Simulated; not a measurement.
## Structural relaxation of MgF2(100) slab (72 atoms)

How does MgF2(100) slab (72 atoms) relax, and what do bonds, charges and levels look like afterwards?

Method: Kohn-Sham DFT, PBE, PAW (set soft_2), plane waves.

## 1. Starting point

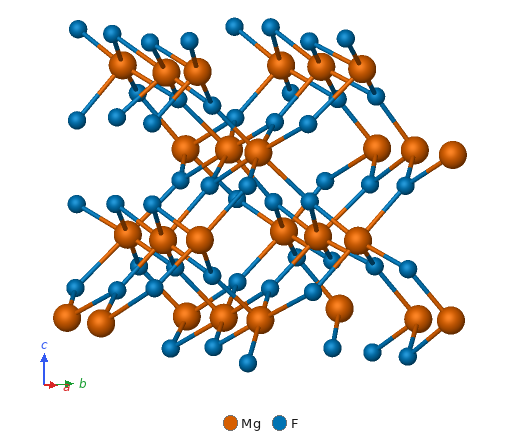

The cell as given, from the side, with the c axis up (magnesium orange, fluorine blue). Some periodic images of atoms are drawn too.

The cell holds 72 atoms: 24 Mg and 48 F. Cell: a = 9.156 Å, b = 9.242 Å, c = 18.752 Å, α = 90.0°, β = 90.0°, γ = 90.0°. It derives from MgF2 (rutile). Rutile MgF2 (cell 4.621, 4.621, 3.052, 90, 90, 90), (100) slab of 2 repeat layers, 3 x 2 surface cells, 10 Å of vacuum; atoms within 2.77 Å of the bottom held; every coordinate displaced by a Gaussian of 0.07 Å. Vacuum lies along c.

Before any run, some limits are plain. Only the Γ point is sampled, in a cell whose shortest periodic width is 9 Å.

## 2. Single point at the start

A single point comes first, to see the forces before anything moves.

Input file input.yaml:

```yaml
crystal:
  lattice:
    - [9.156, 0.0, 0.0]
    - [0.0, 9.242, 0.0]
    - [0.0, 0.0, 18.75217]
  atoms:
    - { symbol: Mg, position: [0.00838, 0.49837, 0.31221] }
    - { symbol: Mg, position: [0.16977, 0.2557, 0.43635] }
    - { symbol: F, position: [0.00612, 0.34844, 0.38659] }
    - { symbol: F, position: [0.00577, 0.15218, 0.47898] }
    [... 62 atom lines left out ...]
    - { symbol: Mg, position: [0.67087, 0.98479, 0.5643] }
    - { symbol: Mg, position: [0.84649, 0.75727, 0.6877] }
    - { symbol: F, position: [0.68414, 0.85812, 0.64417] }
    - { symbol: F, position: [0.67169, 0.65176, 0.72601] }
    - { symbol: F, position: [0.82587, 0.59418, 0.60776] }
    - { symbol: F, position: [0.83634, 0.89737, 0.51562] }
kpoints:
  mp_grid: { grid: [1, 1, 1] }
hamiltonian:
  xc: pbe
scf:
  occupations: { method: fixed }
output:
  forces: true
  populations: true
  dos:
    method: { smearing: { sigma: 0.08 } }
    de: 0.1
    projected: { site_lists: { F: [F], Mg: [Mg] } }
  eigenvalues: true
```

Command:

```bash
$ dft run input.yaml --threads 4 --pin off --max-ram 8192MiB --backend cpu --events-out ev --progress --plain --runs-dir out
```

Wall time 21 s (4 threads of Arm Neoverse V1, shared host); peak memory 1.8 GiB.

Read from the output:

```
free energy                                      : -85078.5717 eV
free energy per atom                             : -1181.6468 eV/atom
SCF cycles                                       : 8
r.m.s. force component                           : 1.03 eV/Å
longest force                                    : 5.702 eV/Å
Fermi energy                                     : -1.985 eV
gap (highest filled to lowest empty level) : 4.9 eV
spilling of the projection                       : 0.004438
```

The r.m.s. force component of 1.0 eV/Å sets the starting point.

Neighbours are counted within 2.58 Å (F-Mg).

Length of the force by element and coordination:

```csv
element,coordination,atoms,mean length of the force (eV/Å),spread,least,most
F,all,48,1.30,0.712,0.455,3.90
F,2,12,1.27,0.616,0.569,2.87
F,3,36,1.31,0.741,0.455,3.90
Mg,all,24,2.01,1.05,0.444,5.70
Mg,5,12,2.39,1.16,0.956,5.70
Mg,6,12,1.63,0.756,0.444,3.51
```

## 3. Relaxation

With the cell held, the atoms are moved downhill towards a nearby minimum.

input.yaml, the sections that differ from step 2:

```yaml
output:
  forces: true
relax:
  f_tol: 0.03
  max_steps: 200
  constraints:
    - { sites: [0, 2, 4, 5, 12, 14, 16, 17, 24, 26, 28, 29, 36, 38, 40, 41, 48, 50, 52, 53, 60, 62, 64, 65], fix: xyz }
# crystal, kpoints, hamiltonian, scf: as in step 2
```

Wall time 47 s (4 threads); peak memory 1.6 GiB; 3 min of CPU time.

Step by step:

```csv
step,energy less that of the first step (eV),largest force component, free atoms (eV/Å)
1,0.0000,2.9190
2,-2.7287,1.8855
3,-4.7049,0.4367
4,-4.8612,0.0514
5,-4.8631,0.0137
```

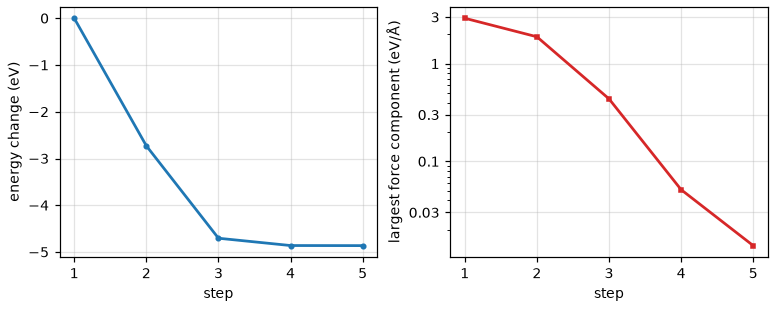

Energy and largest force along the relaxation.

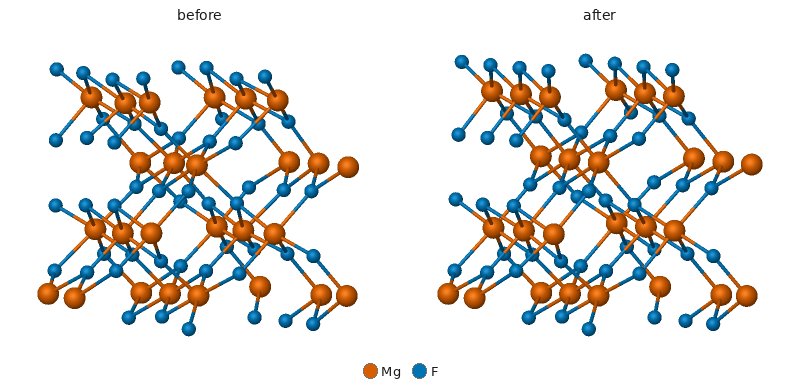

Before and after, at one scale.

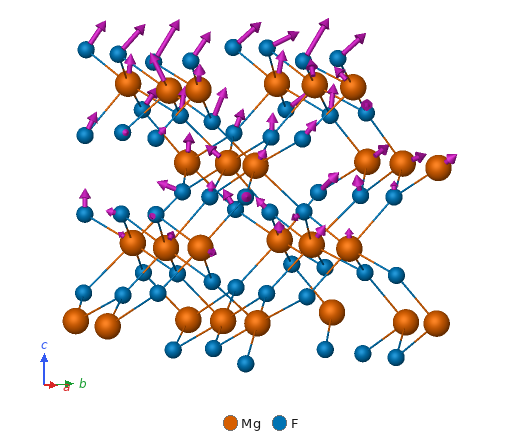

Displacements in the relaxation, exaggerated; the longest in the cell stands for 0.50 Å. Some periodic images of atoms are drawn too.

The atoms that moved most (Å):

```csv
atom,dx,dy,dz,length
F70,-0.025,0.270,0.415,0.496
F34,0.012,0.258,0.410,0.485
F45,-0.033,0.336,0.224,0.405
F22,-0.005,0.270,0.279,0.388
F46,-0.012,0.280,0.231,0.363
Mg20,-0.080,-0.138,0.316,0.354
F33,0.097,0.099,0.320,0.349
F58,0.032,0.299,0.145,0.334
```

The relaxation changed the energy by -67.5 meV/atom, and atoms moved by 0.20 Å r.m.s., 0.50 Å at most.

## 4. Local order after relaxation

Bonds before and after, by the cutoffs listed below:

```csv
pair,bonds before,bonds after,mean before (Å),mean after (Å),spread before (Å),spread after (Å)
F-Mg,132,132,1.992,2.001,0.102,0.068
```

Normalised to the volume that the atoms fill. Pair distribution functions g(r), in bins of 0.2 Å:

```csv
r (Å),total,F-F,F-Mg,Mg-Mg
1.70,0.10,0.00,0.21,0.00
1.90,1.92,0.00,4.32,0.00
2.10,2.72,0.00,6.11,0.00
2.30,0.09,0.06,0.13,0.00
2.50,0.27,0.61,0.00,0.00
2.70,0.88,1.98,0.00,0.00
2.90,1.89,4.17,0.00,0.31
3.10,1.14,1.82,0.00,2.94
3.30,0.27,0.51,0.06,0.12
3.50,0.75,0.45,1.08,0.63
3.70,1.83,0.05,2.44,6.46
3.90,0.40,0.57,0.34,0.00
4.10,0.91,0.66,1.39,0.00
4.30,0.41,0.05,0.87,0.00
4.50,0.72,0.82,0.63,0.69
4.70,2.08,1.20,3.18,1.25
4.90,0.61,0.89,0.42,0.22
5.10,1.09,2.46,0.00,0.00
5.30,0.34,0.73,0.03,0.05
5.50,1.23,0.95,1.22,2.40
5.70,0.93,0.82,0.39,3.52
5.90,0.88,0.36,1.59,0.08
6.10,0.80,0.65,0.98,0.74
6.30,0.12,0.05,0.21,0.07
6.50,0.57,0.70,0.54,0.21
6.70,0.67,1.22,0.16,0.50
6.90,0.71,0.37,1.23,0.00
7.10,1.21,1.02,1.67,0.13
```

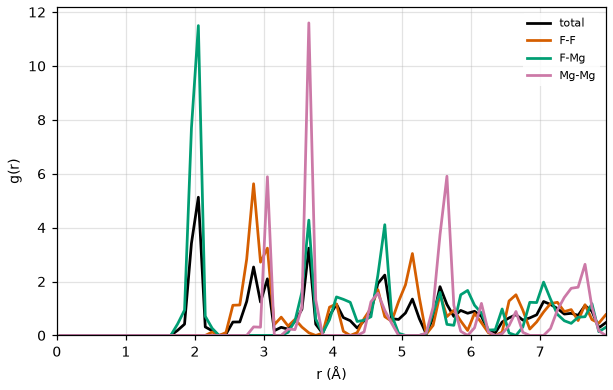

Pair distribution functions.

Bonds by pair of elements; cutoffs follow the first minimum of g(r), held within bounds set by covalent radii, and pairs that aren't listed don't count as bonded:

```csv
pair A-B,cutoff (Å),bonds,mean length (Å),spread (Å),shortest (Å),B about A,A about B
F-Mg,2.58,132,2.00,0.068,1.73,2.75,5.5
```

How many atoms have how many bonded neighbours:

```csv
element,mean,2,3,5,6
F,2.75,12,36,0,0
Mg,5.5,0,0,12,12
```

Bond angles, per cent of each kind in bins of 5°:

```csv
angle (°),F-Mg-F,Mg-F-Mg
70–75,0.3,0.0
75–80,6.7,0.0
80–85,9.0,0.0
85–90,19.3,0.0
90–95,22.7,0.8
95–100,13.7,28.3
100–105,5.7,5.0
105–110,2.7,5.8
110–115,0.0,0.0
115–120,0.0,0.0
120–125,0.0,1.7
125–130,0.0,15.0
130–135,0.0,41.7
135–140,0.0,1.7
140–145,0.0,0.0
145–150,0.0,0.0
150–155,0.0,0.0
155–160,0.0,0.0
160–165,0.0,0.0
165–170,4.7,0.0
170–175,3.0,0.0
175–180,12.3,0.0
```

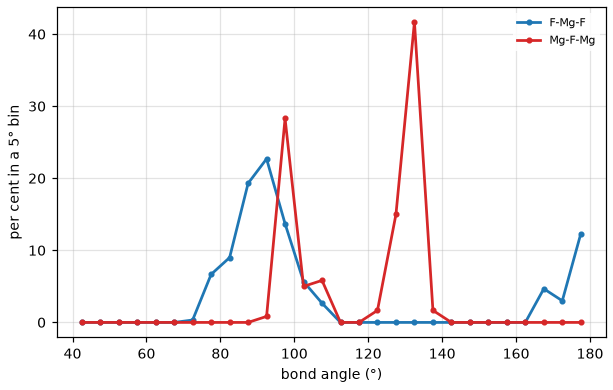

Distributions of the most common bond angles.

Bond angles (no mean is given where the spread exceeds 20°):

```csv
angle,count,mean (°),spread (°)
F-Mg-F,300,-,-
Mg-F-Mg,120,118,15.4
```

Bond length by coordination (bonds to H left out):

```csv
element,coordination,atoms,mean bond length (Å)
F,2,12,1.96
F,3,36,2.01
Mg,5,12,1.99
Mg,6,12,2.01
```

First main peaks of g(r), for some of the pairs, lie near 2.88 Å (F-F) and 2.00 Å (F-Mg). With the cutoffs above, 75 % of F atoms have 3 and 50 % of Mg atoms have 5 and as many 6 bonded neighbours. Bonds at F atoms with 2 neighbours average 1.96 Å, against 2.01 Å at those with 3.

## 5. Single point at the relaxed geometry

One more single point at the end of the walk gives the fuller output and checks the residual forces.

Input file input.yaml:

```yaml
crystal:
  lattice:
    - [9.156, 0.0, 0.0]
    - [0.0, 9.242, 0.0]
    - [0.0, 0.0, 18.75217]
  atoms:
    - { symbol: Mg, position: [0.00838, 0.49837, 0.31221] }
    - { symbol: Mg, position: [0.16645, 0.24913, 0.43895] }
    - { symbol: F, position: [0.00612, 0.34844, 0.38659] }
    - { symbol: F, position: [0.00301, 0.15351, 0.4904] }
    [... 62 atom lines left out ...]
    - { symbol: Mg, position: [0.66953, 0.00431, 0.56766] }
    - { symbol: Mg, position: [0.83546, 0.74558, 0.69536] }
    - { symbol: F, position: [0.66865, 0.86426, 0.6497] }
    - { symbol: F, position: [0.66892, 0.681, 0.74812] }
    - { symbol: F, position: [0.8349, 0.60421, 0.61611] }
    - { symbol: F, position: [0.83482, 0.89808, 0.52119] }
kpoints:
  mp_grid: { grid: [1, 1, 1] }
hamiltonian:
  xc: pbe
scf:
  occupations: { method: fixed }
output:
  forces: true
  populations: true
  dos:
    method: { smearing: { sigma: 0.1 } }
    de: 0.1
    projected: { site_lists: { F: [F], Mg: [Mg] } }
  eigenvalues: true
  write_density: true
  write_potential: true
  volumetric_format: npy
  elf: true
```

Wall time 22 s (4 threads); peak memory 1.8 GiB; 84 s of CPU time.

The program notes that the exchange-correlation potential is rough where the density is thin.

Numbers from this run:

```
free energy                                      : -85083.4349 eV
free energy per atom                             : -1181.7144 eV/atom
SCF cycles                                       : 7
r.m.s. force component                           : 0.6513 eV/Å
longest force                                    : 5.501 eV/Å
Fermi energy                                     : -1.891 eV
gap (highest filled to lowest empty level) : 4.873 eV
potential in mid-vacuum, over the Fermi level    : 8.043 eV
potential 4.5 Å over the upper face              : 8.039 eV
potential 4.5 Å under the lower face             : 8.047 eV
spilling of the projection                       : 0.004435
```

Neighbours are counted within 2.58 Å (F-Mg), the cutoffs taken from the relaxation.

Length of the force by element and coordination:

```csv
element,coordination,atoms,mean length of the force (eV/Å),spread,least,most
F,all,48,0.475,0.822,0.0023,4.14
F,2,12,0.747,0.894,0.0023,2.89
F,3,36,0.384,0.775,0.005,4.14
Mg,all,24,0.620,1.28,0.0075,5.50
Mg,5,12,1.23,1.59,0.0081,5.50
Mg,6,12,0.0099,0.002,0.0075,0.0139
```

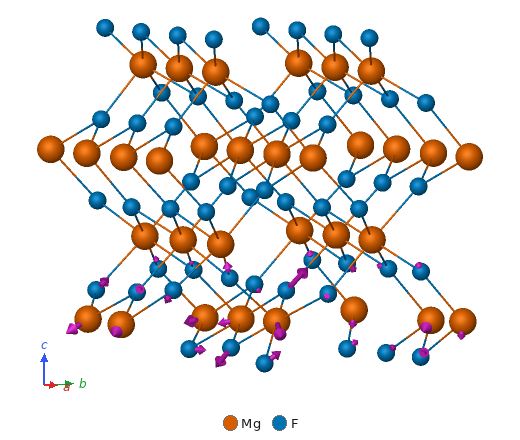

Forces as arrows; the longest in the cell is 5.50 eV/Å. Some periodic images of atoms are drawn too.

Löwdin charges by element and coordination (they lack the spilled electrons, 0.035 e an atom on average):

```csv
element,coordination,atoms,mean charge (e),spread,least,most
F,all,48,-0.783,0.005,-0.797,-0.777
F,2,12,-0.790,0.005,-0.797,-0.780
F,3,36,-0.780,0.0019,-0.788,-0.777
Mg,all,24,1.67,0.016,1.65,1.69
Mg,5,12,1.69,0.0022,1.68,1.69
Mg,6,12,1.66,7.0e-4,1.65,1.66
```

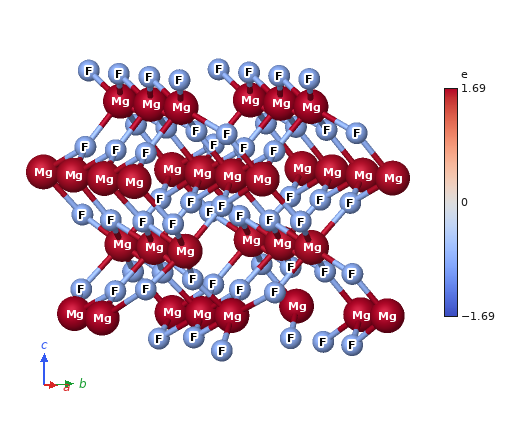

Atoms coloured by Löwdin charge. Some periodic images of atoms are drawn too.

Density of states as counts of states in windows of 1 eV (from the Fermi level), total and the larger projections:

```csv
from (eV),to (eV),total,F p
-14,-6,0.0,0.0
-6,-5,18.4,16.9
-5,-4,49.6,47.2
-4,-3,82.0,80.3
-3,-2,79.8,78.8
-2,-1,47.4,46.7
-1,0,9.4,9.3
0,1,1.5,1.4
1,4,0.0,0.0
4,5,1.8,0.0
```

With fixed occupations the program's Fermi level is the highest filled level; weight inside the gap is the broadening of levels at its edges.

Between -26 and -14 eV lie 96 more states.

The stored curve holds about 384 of the 576 electrons; the rest, give or take the few that broadening carries across the Fermi level, lie in deeper levels below its range.

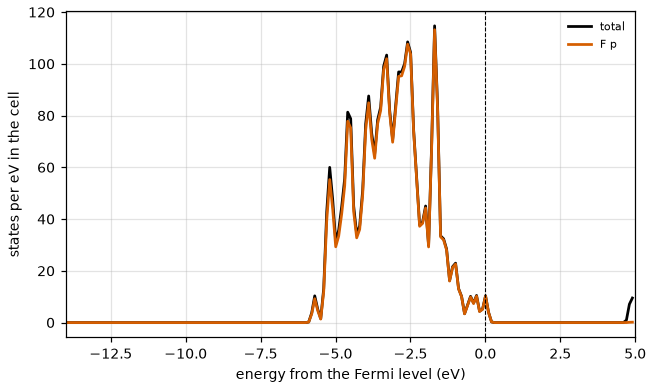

Total and projected density of states, with the broadening of the input.

The levels nearest the highest filled one (over half full), pooled over k-points and spins:

```csv
level less the highest filled one (eV),occupation
-1.02,2
-1.00,2
-0.821,2
-0.522,2
-0.300,2
0,2
4.87,0
5.32,0
6.43,0
6.57,0
6.90,0
7.08,0
```

Planar average of the electrostatic potential energy along the normal, with the Fermi level as zero, after a running mean with a triangular window 4 Å wide at its base:

```csv
height (Å),potential energy (eV)
0.0,8.04
0.7,8.05
1.5,8.06
2.2,8.06
2.9,7.85
3.7,6.83
4.4,4.61
5.3,1.22
6.0,-0.82
6.7,-1.65
7.5,-1.79
8.2,-1.80
8.9,-1.71
9.7,-1.72
10.4,-1.71
11.1,-1.66
11.9,-1.59
12.6,-1.25
13.3,-0.02
14.2,2.93
14.9,5.66
15.7,7.32
16.4,7.94
17.1,8.02
17.9,8.03
18.6,8.04
```

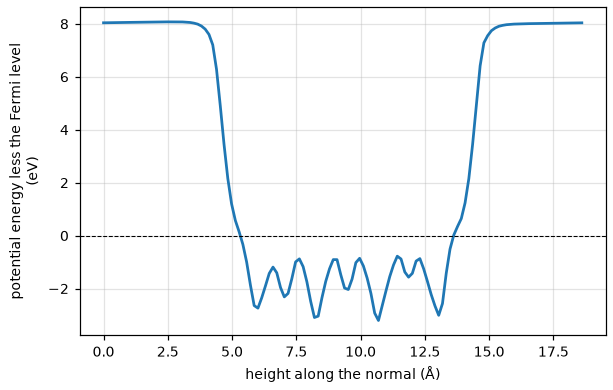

Planar average of the electrostatic potential energy; the dashed line is the Fermi level.

Mean Löwdin charges: F -0.78, Mg +1.67 e (they miss 0.44 % of the electrons, so they add up to more than the cell's charge). The potential stands 8.04 eV above the highest filled level over the upper face and 8.05 eV under the lower one, a reading of the ionisation potential at this level on the run's k-points.

## 6. Results

* energy change in the relaxation: -67.54 meV/atom
* r.m.s. displacement: 0.198 Å
* largest displacement: 0.496 Å
* free energy per atom: -1181.7144 eV/atom
* r.m.s. force component: 0.6513 eV/Å
* gap (highest filled to lowest empty level): 4.873 eV
* potential in mid-vacuum, over the Fermi level: 8.043 eV
* wall time of the 3 DFT runs: 90 s

Relaxation lowers the energy by 67.5 meV/atom and moves atoms by 0.20 Å r.m.s.; the r.m.s. force component goes from 1.0 to 0.65 eV/Å, held atoms included, and the gap from 4.90 to 4.87 eV. By the final cutoffs no bond was broken or made. First to last step the energy falls by 4.863 eV; the largest move, 0.50 Å, is that of F70. The F-Mg bonds go from 1.992 Å (spread 0.102) to 2.001 Å (spread 0.068). With the cutoffs above, 75 % of F atoms have 3 and 50 % of Mg atoms have 5 and as many 6 bonded neighbours. Between filled and empty levels lie 4.87 eV at Γ alone; the mesh holds the band edges only if they fold onto it, so the gap at this level can be narrower or closed, and states at the surface or the caps may set it. The potential stands 8.04 eV above the highest filled level over the upper face and 8.05 eV under the lower one, a reading of the ionisation potential at this level on the run's k-points.

Caveats: 24 atoms were held in place, and force statistics include the forces on them.

[Logs are printed without paths, hosts, clocks, repeated set-up lines and the standing remarks that a program may print on its own settings, such as how far it seeks lower states.]

[Hosts, paths, dates, database ids (printed as entryN), source tags and the programs' standing remarks are cut or masked in the printed files.]
